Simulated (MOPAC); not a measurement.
# C2HCl2I (SMILES ClC(Cl)=CI) at PM6-DH2

What is the adiabatic ionisation energy of C2HCl2I at PM6-DH2? 

The calculation is run with MOPAC 23.2.5.

24 further runs of the same task are left out: 24 set aside as unsound or not needed.

## (1) The molecule

C2HCl2I has 6 atoms, charge 0, and is taken as a singlet. SMILES: `ClC(Cl)=CI`. All atoms were displaced at random from a relaxed shape. The run starts from this shape.

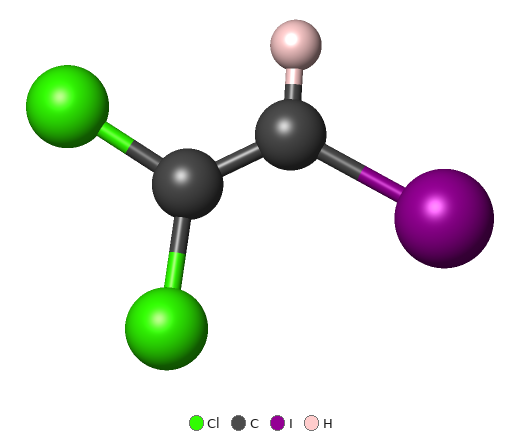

The structure, seen from a chosen angle (chlorine green, carbon dark grey, iodine purple, hydrogen pink).

## (2) A structure relaxation at PM6-DH2

Contents of calc.mop:

```
GNORM=0.05 PRECISE GRADIENTS DISP CYCLES=300 PM6-DH2 AUX(PRECISION=6) THREADS=1
C2HCl2I, PM6-DH2

Cl    -1.082514    -1.687925    -0.545701
C      0.094551    -0.649282     0.153965
Cl     1.270550    -1.425234     1.060831
C      0.113977     0.674821    -0.019240
I     -1.245300     1.751155    -1.113746
H      0.872453     1.237843     0.446942
```

Launch:

```
$ mopac calc.mop
```

calc.out:

```text
MOPAC v23.2.5
PM6-DH2 CALCULATION RESULTS
[...]
 *  GNORM      - EXIT WHEN GRADIENT NORM DROPS BELOW 0.050
[...]
           Empirical Formula: C2 H Cl2 I  =     6 atoms
      MOLECULAR POINT GROUP   :   Cs
[...]
 CYCLE:     1 TIME:   0.008 TIME LEFT:  2.00D  GRAD.:    56.454 HEAT:  20.43098
[...]
 CYCLE:    23 TIME:   0.000 TIME LEFT:  2.00D  GRAD.:     0.040 HEAT:  18.30115
[...]
     SCF FIELD WAS ACHIEVED
[...]
                              SUM =         18.29917 KCAL/MOL = FINAL HEAT OF FORMATION
          TOTAL ENERGY            =      -1015.47714 EV
          ELECTRONIC ENERGY       =      -2813.12992 EV
          CORE-CORE REPULSION     =       1797.65278 EV
          COSMO AREA              =        142.93 SQUARE ANGSTROMS
          COSMO VOLUME            =        136.18 CUBIC ANGSTROMS
          GRADIENT NORM           =          0.03963          =       0.01618 PER ATOM
          IONIZATION POTENTIAL    =          9.802456 EV
          HOMO LUMO ENERGIES (EV) =         -9.802 -1.564
          NO. OF FILLED LEVELS    =         15
          MOLECULAR WEIGHT        =        222.8404         POINT GROUP:  Cs
[...]
                             CARTESIAN COORDINATES
   1   Cl       -1.044969104    -1.785907585    -0.506537740
   2    C        0.067519571    -0.669030567     0.124974495
   3   Cl        1.276388094    -1.444772264     1.072994352
   4    C        0.084318521     0.648841358    -0.036545513
   5    I       -1.249125115     1.823827829    -1.124182121
   6    H        0.853774043     1.277241817     0.419451774
           Empirical Formula: C2 H Cl2 I  =     6 atoms
      MOLECULAR POINT GROUP   :   Cs
[...]
              NET ATOMIC CHARGES AND DIPOLE CONTRIBUTIONS
  ATOM NO.   TYPE          CHARGE      No. of ELECS.   s-Pop       p-Pop       d-Pop
    1         Cl           0.003004        6.9970     1.98904     5.00081     0.00714
    2          C           0.090962        3.9090     1.12043     2.78861
    3         Cl          -0.039539        7.0395     1.98997     5.04255     0.00702
    4          C          -0.292462        4.2925     1.10864     3.18382
    5          I           0.021760        6.9782     1.97768     4.99573     0.00483
    6          H           0.216275        0.7837     0.78372
 DIPOLE           X         Y         Z       TOTAL
 POINT-CHG.     0.410     0.562     0.213     0.728
 HYBRID        -0.303     0.008    -0.213     0.370
 SUM            0.107     0.570     0.000     0.580
[...]
 * JOB ENDED NORMALLY *
[...]
```

Wall time 0.16 s (1 thread of Arm Neoverse V1, shared host).

Step by step:

```tsv
step	energy from the first frame kept (eV)	largest force (eV/Å)
0	0.0000	1.3332
1	-0.0024	6.0375
2	-0.0536	1.0309
3	-0.0684	0.8183
4	-0.0783	0.3793
5	-0.0851	0.1609
6	-0.0874	0.4248
7	-0.0893	0.3418
8	-0.0903	0.1306
9	-0.0911	0.1098
10	-0.0916	0.1039
11	-0.0919	0.0858
12	-0.0920	0.0406
13	-0.0922	0.0455
14	-0.0922	0.0255
15	-0.0922	0.0158
16	-0.0923	0.0141
17	-0.0923	0.0147
18	-0.0923	0.0123
19	-0.0923	0.0085
20	-0.0924	0.0041
21	-0.0924	0.0021
22	-0.0924	0.0011
```

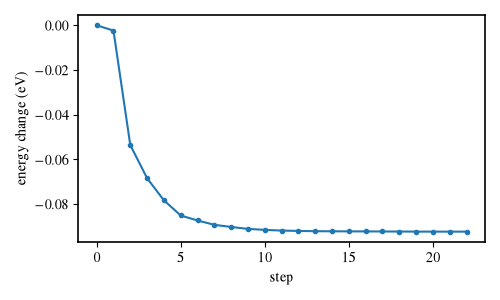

Energy along the run.

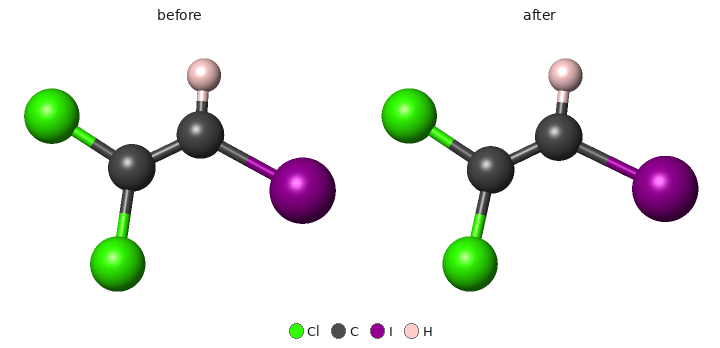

Before and after, at one scale.

After the run. Bond lengths: Cl1–C2 1.698 Å, C2–Cl3 1.721 Å, C2–C4 1.328 Å, C4–I5 2.084 Å, C4–H6 1.093 Å. Angles: Cl1–C2–Cl3 111.6°, Cl1–C2–C4 128.0°, Cl3–C2–C4 120.4°, C2–C4–I5 128.0°, C2–C4–H6 121.9°, I5–C4–H6 110.1°.

## (3) The doublet cation: a structure relaxation at PM6-DH2

Contents of run.mop:

```
pm6-dh2 cycles=300 uhf disp gnorm=0.05 charge=1 aux(precision=9) threads=1
C2HCl2I, PM6-DH2

Cl    -1.044969 1    -1.785908 1    -0.506538 1
C      0.067520 1    -0.669031 1     0.124974 1
Cl     1.276388 1    -1.444772 1     1.072994 1
C      0.084319 1     0.648841 1    -0.036546 1
I     -1.249125 1     1.823828 1    -1.124182 1
H      0.853774 1     1.277242 1     0.419452 1
```

Launch:

```
$ mopac run.mop
```

run.out:

```text
MOPAC v23.2.5
PM6-DH2 CALCULATION RESULTS
[...]
 *  GNORM      - EXIT WHEN GRADIENT NORM DROPS BELOW 0.050
[...]
           Empirical Formula: C2 H Cl2 I  =     6 atoms
      MOLECULAR POINT GROUP   :   Cs
[...]
 CYCLE:     1 TIME:   0.031 TIME LEFT:  2.00D  GRAD.:    99.012 HEAT:  237.1288
[...]
 CYCLE:    19 TIME:   0.008 TIME LEFT:  2.00D  GRAD.:     0.039 HEAT:  233.5654
[...]
     SCF FIELD WAS ACHIEVED
[...]
                              SUM =        233.56543 KCAL/MOL = FINAL HEAT OF FORMATION
          TOTAL ENERGY            =      -1006.14233 EV
          ELECTRONIC ENERGY       =      -2818.84193 EV
          CORE-CORE REPULSION     =       1812.69960 EV
          COSMO AREA              =        141.93 SQUARE ANGSTROMS
          COSMO VOLUME            =        134.94 CUBIC ANGSTROMS
          GRADIENT NORM           =          0.03889          =       0.01588 PER ATOM
          IONIZATION POTENTIAL    =         15.112271 EV
          ALPHA SOMO LUMO (EV)    =        -15.112 -6.702
          BETA  SOMO LUMO (EV)    =        -15.197 -8.748
          NO. OF ALPHA ELECTRONS  =         15
          NO. OF BETA  ELECTRONS  =         14
          MOLECULAR WEIGHT        =        222.8404         POINT GROUP:  Cs
[...]
                             CARTESIAN COORDINATES
   1   Cl       -1.045780367    -1.772533877    -0.510616205
   2    C        0.058330454    -0.716215360     0.123548202
   3   Cl        1.258649734    -1.396751062     1.057991736
   4    C        0.055442852     0.661730356    -0.063346905
   5    I       -1.227820210     1.803077897    -1.104690962
   6    H        0.856135057     1.264341466     0.411348411
           Empirical Formula: C2 H Cl2 I  =     6 atoms
      MOLECULAR POINT GROUP   :   Cs
[...]
              NET ATOMIC CHARGES AND DIPOLE CONTRIBUTIONS
  ATOM NO.   TYPE          CHARGE      No. of ELECS.   s-Pop       p-Pop       d-Pop
    1         Cl           0.248126        6.7519     1.98977     4.75372     0.00838
    2          C           0.085738        3.9143     1.15926     2.75500
    3         Cl           0.230180        6.7698     1.99041     4.77106     0.00835
    4          C          -0.232208        4.2322     1.13583     3.09637
    5          I           0.421522        6.5785     1.96843     4.60356     0.00649
    6          H           0.246642        0.7534     0.75336
 DIPOLE           X         Y         Z       TOTAL
 POINT-CHG.     1.784    -2.065     1.512     3.120
 HYBRID        -0.386     0.099    -0.282     0.488
 SUM            1.398    -1.965     1.230     2.707
[...]
                    (S**2)  =    0.756660
[...]
 * JOB ENDED NORMALLY *
[...]
```

It took 0.18 s on 1 thread of Arm Neoverse V1, shared host.

Step by step:

```tsv
step	energy from the first frame kept (eV)	largest force (eV/Å)
0	0.0000	3.1460
1	-0.0644	2.4567
2	-0.1357	0.6161
3	-0.1388	0.8091
4	-0.1519	0.2334
5	-0.1522	0.2718
6	-0.1537	0.0856
7	-0.1539	0.0838
8	-0.1541	0.0385
9	-0.1543	0.0210
10	-0.1544	0.0189
11	-0.1545	0.0123
12	-0.1545	0.0101
13	-0.1545	0.0106
14	-0.1545	0.0075
15	-0.1545	0.0032
16	-0.1545	0.0020
17	-0.1545	0.0016
18	-0.1545	0.0010
```

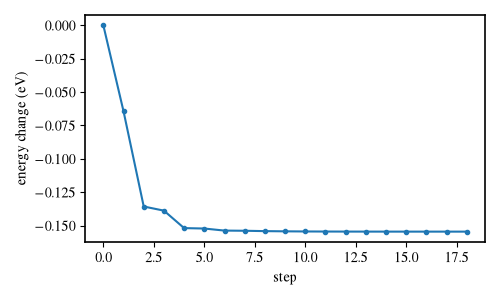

Energy along the run.

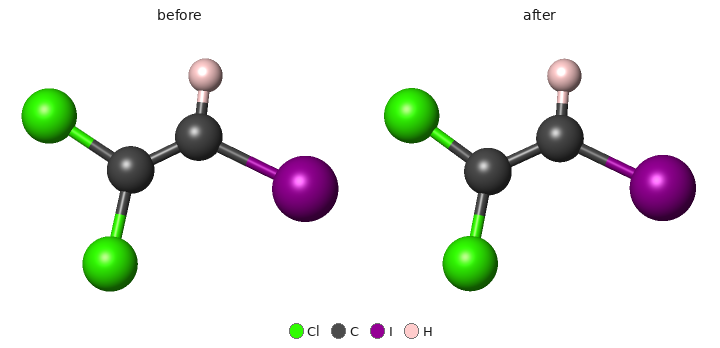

Before and after, at one scale.

After the run. Bond lengths: Cl1–C2 1.654 Å, C2–Cl3 1.666 Å, C2–C4 1.391 Å, C4–I5 2.008 Å, C4–H6 1.109 Å. Angles: Cl1–C2–Cl3 115.8°, Cl1–C2–C4 125.4°, Cl3–C2–C4 118.8°, C2–C4–I5 129.4°, C2–C4–H6 118.7°, I5–C4–H6 112.0°.

## (4) Results

Level: PM6-DH2.

```
                                                               quantity           value
                                run 1, PM6-DH2: total energy at the end    -37.31810 Eh
                                          run 1, PM6-DH2: dipole moment          0.58 D
                                            run 1, PM6-DH2: HOMO energy        -9.80 eV
                                            run 1, PM6-DH2: LUMO energy        -1.56 eV
                                          run 1, PM6-DH2: HOMO–LUMO gap         8.24 eV
                                      run 1, PM6-DH2: dispersion energy    -2.71 kJ/mol
                                      run 1, PM6-DH2: heat of formation   18.3 kcal/mol
                                doublet cation: total energy at the end    -36.97505 Eh
                             doublet cation: HOMO energy (over α and β)       -15.11 eV
                             doublet cation: LUMO energy (over α and β)        -8.75 eV
                                      doublet cation: dispersion energy    -2.70 kJ/mol
                                      doublet cation: heat of formation  233.6 kcal/mol
                                                   doublet cation: ⟨S²⟩           0.757
adiabatic ionisation energy (to the doublet cation, no zero-point term)        9.335 eV
```

What this shows: The adiabatic ionisation energy (to the doublet cation, no zero-point term) is 9.33 eV (215 kcal/mol). The optimisation (run 1, PM6-DH2) took 22 steps and changed the energy by -0.092 eV. The optimisation (doublet cation) took 18 steps and changed the energy by -0.155 eV.
